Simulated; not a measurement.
# NaSi3W (element-swapped structure): how the settings move a single-point run, part 2 of 2

How sensitive is a single-point run of NaSi3W (element-swapped structure) to its settings? A reference run comes first, then four runs with altered input.

Reference level DFT PBEsol, plane waves, PAW, scalar-relativistic, no spin polarisation. Earlier steps stand in the parts before.

**6. Changing settings: chi_scale 0.0**

The input, input.yaml:

```yaml
crystal:
  lattice:
    - [4.357631, 0.0, 0.0]
    - [0.0, 4.357631, 0.0]
    - [0.0, 0.0, 4.357631]
  atoms:
    - { symbol: Na, position: [0.0, 0.0, 0.0] }
    - { symbol: W, position: [0.5, 0.5, 0.5] }
    - { symbol: Si, position: [0.5, 0.5, 0.0] }
    - { symbol: Si, position: [0.0, 0.5, 0.5] }
    - { symbol: Si, position: [0.5, 0.0, 0.5] }
  symmetry: { tolerance: 0.0003 }
kpoints:
  mp_grid: { grid: [4, 4, 4], shift: [0, 0, 0] }
magnetization:
  spin_polarized: false
scf:
  occupations: { method: fermi_dirac }
  initial_density: { chi_scale: 0.0 }
hamiltonian:
  pseudopotentials: { kind: paw }
  xc: pbesol
basis:
  ecutwfc: 420
output:
  forces: true
  stress: true
  eigenvalues: true
  write_density: true
  write_potential: true
  elf: true
  volumetric_format: npy
```

Launch:

```bash
> dft run input.yaml --threads 1 --pin off --max-ram 2560MiB --backend cpu --events-out ev --progress --plain --runs-dir out
```

Output:

```text
Warning: RAYON_NUM_THREADS=1 ignored (pool sized by the plan → 1); use --threads N
Engine: dft, x86_64-unknown-linux-gnu
Pseudopotentials: kind: paw
Pseudopotential: Na, paw, valence charge 9, recommended cutoff 420 eV (normal), Na.paw
Pseudopotential: W, paw, valence charge 14, recommended cutoff 420 eV (normal), W.paw
Pseudopotential: Si, paw, valence charge 4, recommended cutoff 420 eV (normal), Si.paw
Functional definition: PBEsol
  exchange = pbesol_x
  correlation = pbesol_c
Crystal: 5 atoms, lattice volume = 82.747 Å³
Basis set: ecut = 420 eV, 1647 PW (Γ), exchange–correlation on 60×60×60 points (8 copies of the dense FFT grid, shifted against one another)
Bands: 23, of which v1, the nominal top of the filled ones, is band 18 counted from 1 (17 counted from 0)
Symmetry: 48 space group operations
Space group: Pm-3m (ITA 221), of the structure as read, at distance tolerance 1.3e-3 Å
k-points: 10 of 64
Non-local potential: Na, projectors of the file, l = 0: 3, l = 1: 2, l = 2: 1
Non-local potential: W, projectors of the file, l = 0: 3, l = 1: 2, l = 2: 2, l = 3: 1
Non-local potential: Si, projectors of the file, l = 0: 2, l = 1: 2, l = 2: 2
PAW form: soft (Blöchl's): semilocal exchange-correlation on the pseudo side does not see the compensation charge
PAW frozen core: Na, regenerated for the run's functional, and the local potential with it (the file was generated under x = pbe(κ = 0.804, μ = 0.2195149727645171), c = pbe(β = 0.06672455060314922))
PAW frozen core: W, regenerated for the run's functional, and the local potential with it (the file was generated under x = pbe(κ = 0.804, μ = 0.2195149727645171), c = pbe(β = 0.06672455060314922))
PAW frozen core: Si, regenerated for the run's functional, and the local potential with it (the file was generated under x = pbe(κ = 0.804, μ = 0.2195149727645171), c = pbe(β = 0.06672455060314922))
PAW one-centre angular grid: Na, 110 points (default); XC on 64 Gauss nodes
PAW one-centre angular grid: W, 590 points (default); XC on 64 Gauss nodes
PAW one-centre angular grid: Si, 110 points (default); XC on 64 Gauss nodes
Initial density: superposition of atomic densities (chi_scale 0, normalization cell)
Initial wavefunctions: pseudopotential atomic-orbital guess
Functional: x = pbesol(κ = 0.804, μ = 0.12345679012345678), c = pbesol(β = 0.046)
SCF iter   1: F=—  HF=-13595.989569 eV  |F-HF|=—  |Δ(HF+E_count)|=         —  Δρ=6.96e-2  dr2=1.11e1  ethr=3.10e-3  ⟨swp⟩=6.0  Hψ=1103  notcnv=0
preconditioner: auto → Resta (q_TF=auto, 2.364 Å⁻¹)  ε∞=5.8  [insulator: Δε(μ)=0.318 eV  Ē_g=8.116 eV  σ=0.100 eV  W_gap=0.63  n_scr=18 (ndim 8)  ℏωp=17.8 eV  f_vac=0.000  D(μ)=1.19/eV (n_scr^D=6)  ε∞_Penn≈5.8]
SCF iter   2: F=—  HF=-13593.592225 eV  |F-HF|=—  |Δ(HF+E_count)|=    2.40e0  Δρ=3.10e-2  dr2=1.25e0  ethr=3.10e-3  ⟨swp⟩=3.0  Hψ=500  notcnv=0
SCF iter   3: F=—  HF=-13593.184213 eV  |F-HF|=—  |Δ(HF+E_count)|=   4.08e-1  Δρ=1.29e-2  dr2=2.79e-1  ethr=3.10e-3  ⟨swp⟩=2.4  Hψ=383  notcnv=0
SCF iter   4: F=—  HF=-13593.083353 eV  |F-HF|=—  |Δ(HF+E_count)|=   1.01e-1  Δρ=2.96e-3  dr2=1.10e-2  ethr=7.96e-4  ⟨swp⟩=2.2  Hψ=373  notcnv=0
SCF iter   5: F=—  HF=-13593.079537 eV  |F-HF|=—  |Δ(HF+E_count)|=   3.82e-3  Δρ=4.81e-4  dr2=3.61e-4  ethr=3.13e-5  ⟨swp⟩=2.1  Hψ=365  notcnv=0
SCF iter   6: F=—  HF=-13593.079423 eV  |F-HF|=—  |Δ(HF+E_count)|=   1.14e-4  Δρ=1.39e-4  dr2=1.69e-5  ethr=1.03e-6  ⟨swp⟩=2.0  Hψ=390  notcnv=0
SCF iter   7: F=—  HF=-13593.079472 eV  |F-HF|=—  |Δ(HF+E_count)|=   4.95e-5  Δρ=4.67e-5  dr2=1.71e-6  ethr=4.84e-8  ⟨swp⟩=2.0  Hψ=311  notcnv=0
SCF iter   8: F=-13593.079472 eV  HF=-13593.079472 eV  |F-HF|=1.70e-8  |Δ(HF+E_count)|=   2.77e-7  Δρ=9.72e-6  dr2=7.65e-8  ethr=2.86e-10  ⟨swp⟩=7.4  Hψ=1582  notcnv=0
SCF 1 converged in 8 iterations: F = -13593.079472 eV  dr2 = 7.65e-8
SCF converged after 8 iterations
Free energy (F): -13593.079472 eV
Harris-Foulkes:  -13593.079472 eV  (|F-HF|=1.70e-8)
Internal energy: -13593.056502 eV  (E = F + TS)
E sigma→0 (E₀):  -13593.067987 eV
Entropy (-TS):   -0.022970 eV (-4.594 meV/atom)
Fermi energy:    11.163640 eV
--- Per-component energies (eV) ---
  E_band       = -344.611412
  E_kinetic    = 718.395790
  E_local      = -2628.175330  (includes V_loc(G=0)·N_el)
  E_nonlocal   = 204.445424
  E_hartree    = 988.984074
  E_xc         = -477.641550
  E_vxc        = -441.308152  (∫ρ·V_xc dr)
  E_paw        = -10188.434836  (= ΣΔE_a)
  E_vpaw       = -175.941144  (= ΣTr[D̂ρ^β])
  E_aug_tail   = -0.000053  (compensation charges beyond the density's cutoff)
  E_ewald      = -2211.001188
  E_core_change = 0.371168  (= ΣΔE_core)
  E_smearing   = -0.022970  (= −TS)
  E_closure    = -0.000000  (closes the sum)
  Σ components = -13593.079472   (vs F -13593.079472, Δ=0.00e0)
--- Forces (eV/Å), atoms counted from 1 ---
  atom   1  Na    -0.00000000     0.00000000    -0.00000000
  atom   2  W      0.00000000     0.00000000     0.00000000
  atom   3  Si     0.00000000     0.00000000     0.00000000
  atom   4  Si     0.00000000     0.00000000     0.00000000
  atom   5  Si    -0.00000000     0.00000000    -0.00000000
  max |Σ_I F_I| component: 5.97e-29 eV/Å
--- Stress (GPa, compression-positive) ---
       36.563983       0.000000       0.000000
        0.000000      36.563983       0.000000
        0.000000       0.000000      36.563983
  P = ⅓ Tr σ = 36.5640 GPa (365.640 kbar)
--- Band table (eV; the first three rows and the last of 10) ---
  k-point 0: bands = ["-62.2669", "-41.8138", "-26.9930", "-26.9930", "-26.9930", "-13.9106", "-13.9106", "-13.9106", "-1.0641", "2.8880", "2.8880", "7.6155", "7.6155", "7.6155", "8.5256", "8.5256", "8.5256", "12.2055", "12.2225", "12.2225", "12.2225", "12.9782", "12.9782"]
  k-point 1: bands = ["-62.2662", "-41.8138", "-27.0053", "-26.9929", "-26.9929", "-13.9139", "-13.9103", "-13.9103", "-0.6103", "2.7694", "2.9997", "6.6120", "7.1729", "7.1729", "8.5861", "8.6551", "8.6551", "10.6620", "12.0125", "13.1932", "13.1932", "13.2418", "14.1920"]
  k-point 2: bands = ["-62.2655", "-41.8138", "-27.0177", "-26.9928", "-26.9928", "-13.9173", "-13.9101", "-13.9101", "0.0457", "2.2999", "3.1210", "6.2148", "6.8513", "6.8513", "8.6489", "8.7275", "8.7275", "9.8593", "10.7263", "13.2857", "14.2818", "14.2818", "14.5895"]
  k-point 9: bands = ["-62.2627", "-41.8136", "-27.0173", "-27.0173", "-27.0173", "-13.9152", "-13.9152", "-13.9152", "3.7751", "3.7751", "3.7751", "4.4195", "4.9464", "4.9464", "4.9464", "6.7020", "6.7020", "11.2665", "13.5834", "13.5834", "13.5834", "16.0539", "16.0539"]
```

Wall time 2.2 s (1 thread of Intel Xeon Platinum 8488C (Sapphire Rapids), shared host); peak memory 0.37 GiB.

With the changed start the energy agrees within 0.5 meV/atom. Cost: 8 SCF cycles against 7.

**7. Variant: xc_grid 4**

The input, input.yaml:

```yaml
crystal:
  lattice:
    - [4.357631, 0.0, 0.0]
    - [0.0, 4.357631, 0.0]
    - [0.0, 0.0, 4.357631]
  atoms:
    - { symbol: Na, position: [0.0, 0.0, 0.0] }
    - { symbol: W, position: [0.5, 0.5, 0.5] }
    - { symbol: Si, position: [0.5, 0.5, 0.0] }
    - { symbol: Si, position: [0.0, 0.5, 0.5] }
    - { symbol: Si, position: [0.5, 0.0, 0.5] }
  symmetry: { tolerance: 0.0003 }
kpoints:
  mp_grid: { grid: [4, 4, 4], shift: [0, 0, 0] }
magnetization:
  spin_polarized: false
scf:
  occupations: { method: fermi_dirac }
hamiltonian:
  pseudopotentials: { kind: paw }
  xc: pbesol
basis:
  ecutwfc: 420
  xc_grid: 4
output:
  forces: true
  stress: true
  eigenvalues: true
```

Launch:

```bash
> dft run input.yaml --threads 1 --pin off --max-ram 2560MiB --backend cpu --events-out ev --progress --plain --runs-dir out
```

Output:

```text
Warning: RAYON_NUM_THREADS=1 ignored (pool sized by the plan → 1); use --threads N
[... 8 set-up lines as earlier in the session ...]
Crystal: 5 atoms, lattice volume = 82.747 Å³
Basis set: ecut = 420 eV, 1647 PW (Γ), exchange–correlation on 120×120×120 points (64 copies of the dense FFT grid, shifted against one another)
Bands: 23, of which v1, the nominal top of the filled ones, is band 18 counted from 1 (17 counted from 0)
[... 2 set-up lines as earlier in the session ...]
k-points: 10 of 64
[... 13 set-up lines as earlier in the session ...]
SCF iter   1: F=—  HF=-13593.097867 eV  |F-HF|=—  |Δ(HF+E_count)|=         —  Δρ=7.03e-3  dr2=4.74e-2  ethr=1.77e-3  ⟨swp⟩=5.7  Hψ=1094  notcnv=0
preconditioner: auto → Resta (q_TF=auto, 2.364 Å⁻¹)  ε∞=6.5  [insulator: Δε(μ)=0.579 eV  Ē_g=7.602 eV  σ=0.100 eV  W_gap=0.82  n_scr=18 (ndim 8)  ℏωp=17.8 eV  f_vac=0.000  D(μ)=0.63/eV (n_scr^D=0)  ε∞_Penn≈6.5]
SCF iter   2: F=—  HF=-13593.085674 eV  |F-HF|=—  |Δ(HF+E_count)|=   1.22e-2  Δρ=3.63e-3  dr2=1.81e-2  ethr=1.35e-4  ⟨swp⟩=2.0  Hψ=376  notcnv=0
SCF iter   3: F=—  HF=-13593.080164 eV  |F-HF|=—  |Δ(HF+E_count)|=   5.51e-3  Δρ=1.14e-3  dr2=1.91e-3  ethr=5.17e-5  ⟨swp⟩=2.3  Hψ=321  notcnv=0
SCF iter   4: F=—  HF=-13593.079534 eV  |F-HF|=—  |Δ(HF+E_count)|=   6.30e-4  Δρ=3.88e-4  dr2=2.02e-4  ethr=5.45e-6  ⟨swp⟩=2.9  Hψ=400  notcnv=0
SCF iter   5: F=—  HF=-13593.079475 eV  |F-HF|=—  |Δ(HF+E_count)|=   5.88e-5  Δρ=1.70e-4  dr2=2.61e-5  ethr=5.78e-7  ⟨swp⟩=2.3  Hψ=367  notcnv=0
SCF iter   6: F=—  HF=-13593.079468 eV  |F-HF|=—  |Δ(HF+E_count)|=   7.81e-6  Δρ=2.40e-5  dr2=6.24e-7  ethr=7.47e-8  ⟨swp⟩=2.1  Hψ=378  notcnv=0
SCF iter   7: F=-13593.079468 eV  HF=-13593.079468 eV  |F-HF|=2.90e-8  |Δ(HF+E_count)|=   1.16e-8  Δρ=5.25e-6  dr2=4.99e-8  ethr=2.86e-10  ⟨swp⟩=6.5  Hψ=1011  notcnv=0
SCF 1 converged in 7 iterations: F = -13593.079468 eV  dr2 = 4.99e-8
SCF converged after 7 iterations
Free energy (F): -13593.079468 eV
Harris-Foulkes:  -13593.079468 eV  (|F-HF|=2.90e-8)
Internal energy: -13593.056498 eV  (E = F + TS)
E sigma→0 (E₀):  -13593.067983 eV
Entropy (-TS):   -0.022969 eV (-4.594 meV/atom)
Fermi energy:    11.163632 eV
--- Per-component energies (eV) ---
  E_band       = -344.613351
  E_kinetic    = 718.393036
  E_local      = -2628.168616  (includes V_loc(G=0)·N_el)
  E_nonlocal   = 204.446155
  E_hartree    = 988.978152
  E_xc         = -477.640814
  E_vxc        = -441.307205  (∫ρ·V_xc dr)
  E_paw        = -10188.434338  (= ΣΔE_a)
  E_vpaw       = -175.941355  (= ΣTr[D̂ρ^β])
  E_aug_tail   = -0.000053  (compensation charges beyond the density's cutoff)
  E_ewald      = -2211.001188
  E_core_change = 0.371168  (= ΣΔE_core)
  E_smearing   = -0.022969  (= −TS)
  E_closure    = -0.000000  (closes the sum)
  Σ components = -13593.079468   (vs F -13593.079468, Δ=0.00e0)
--- Forces (eV/Å), atoms counted from 1 ---
  atom   1  Na     0.00000000     0.00000000     0.00000000
  atom   2  W      0.00000000    -0.00000000    -0.00000000
  atom   3  Si    -0.00000000     0.00000000    -0.00000000
  atom   4  Si     0.00000000     0.00000000     0.00000000
  atom   5  Si    -0.00000000    -0.00000000     0.00000000
  max |Σ_I F_I| component: 2.91e-29 eV/Å
--- Stress (GPa, compression-positive) ---
       36.564674       0.000000       0.000000
        0.000000      36.564674       0.000000
        0.000000       0.000000      36.564674
  P = ⅓ Tr σ = 36.5647 GPa (365.647 kbar)
--- Band table (eV; the first three rows and the last of 10) ---
  k-point 0: bands = ["-62.2668", "-41.8144", "-26.9928", "-26.9928", "-26.9928", "-13.9111", "-13.9111", "-13.9111", "-1.0641", "2.8881", "2.8881", "7.6156", "7.6156", "7.6156", "8.5257", "8.5257", "8.5257", "12.2055", "12.2225", "12.2225", "12.2225", "12.9782", "12.9782"]
  k-point 1: bands = ["-62.2661", "-41.8143", "-27.0052", "-26.9927", "-26.9927", "-13.9145", "-13.9109", "-13.9109", "-0.6103", "2.7694", "2.9998", "6.6121", "7.1730", "7.1730", "8.5862", "8.6551", "8.6551", "10.6619", "12.0125", "13.1932", "13.1932", "13.2418", "14.1921"]
  k-point 2: bands = ["-62.2654", "-41.8143", "-27.0176", "-26.9927", "-26.9927", "-13.9178", "-13.9106", "-13.9106", "0.0458", "2.2999", "3.1211", "6.2149", "6.8513", "6.8513", "8.6490", "8.7275", "8.7275", "9.8592", "10.7263", "13.2857", "14.2818", "14.2818", "14.5896"]
  k-point 9: bands = ["-62.2626", "-41.8141", "-27.0172", "-27.0172", "-27.0172", "-13.9157", "-13.9157", "-13.9157", "3.7751", "3.7751", "3.7751", "4.4196", "4.9464", "4.9464", "4.9464", "6.7022", "6.7022", "11.2663", "13.5834", "13.5834", "13.5834", "16.0539", "16.0539"]
```

Wall time 1.7 s (1 thread of Intel Xeon Platinum 8488C (Sapphire Rapids), shared host); peak memory 0.44 GiB.

Changing the numerical grids hardly moves the energy: 0.0 meV/atom.

**8. Side by side**

This closing draws on all 2 parts.

| run | ending | energy change | pressure (GPa) | gap (eV) | force (eV/Å) | cycles | time |
| --- | --- | --- | --- | --- | --- | --- | --- |
| reference | converged | 0 | 36.6 | 0.00 | 0.00 | 7 | 1.9 s |
| 1: mp_grid.grid [1, 1, 1], preconditioner kerker_dos | converged | +1.95 eV/atom | 29.0 | 0.00 | 0.00 | 12 | 1 s |
| 2: dr2_threshold 1.0e-08 | converged | 0.0 meV/atom | 36.6 | 0.00 | 0.00 | 8 | 1.5 s |
| 3: chi_scale 0.0 | converged | 0.0 meV/atom | 36.6 | 0.00 | 0.00 | 8 | 2.2 s |
| 4: xc_grid 4 | converged | 0.0 meV/atom | 36.6 | 0.00 | 0.00 | 7 | 1.7 s |

Times don't compare one to one where runs were asked for different outputs or read a saved state (see the inputs); cycles may leave out searches for a lower state.

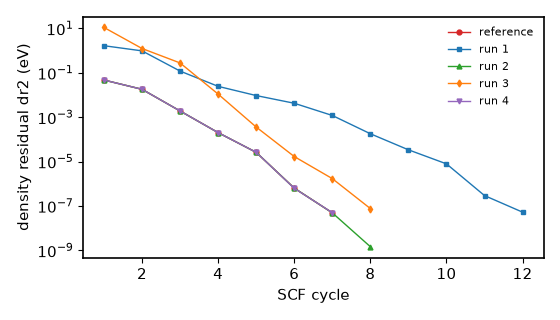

Residual by cycle in the longest SCF loop of each run; runs are numbered as in the table.

**Reading.** Of the converged runs whose energies compare with the reference's, «mp_grid.grid [1, 1, 1], preconditioner kerker_dos» moves the energy most (+1.95 eV/atom). The structure is not at rest: the sound run finds 37 GPa, so these are no properties of the relaxed crystal. The reference leaves spin out although W can carry a moment, so its state need not be the lowest.

The reference is no final answer either: its mesh is coarse for a cell with so small a gap or none; the structure is made up and not relaxed.
